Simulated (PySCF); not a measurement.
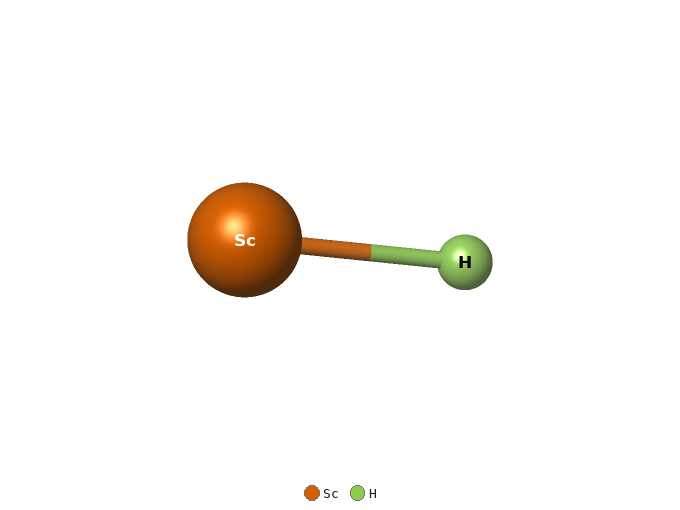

Charge 0, singlet. The computed structure is the end point of a PBE0-D3(BJ)/def2-SVP optimisation. No frequency run is at hand to confirm it as a minimum. Method: EOM-CCSD/aug-cc-pVTZ, gas phase (PySCF 2.14.0).

> Estimate the T1 diagnostic.

0.027.

The run may have ended in an electronic state that isn't the lowest.

The PySCF run behind this (2 atoms in its input) took 90 s (wall time) on one thread (processor not recorded).
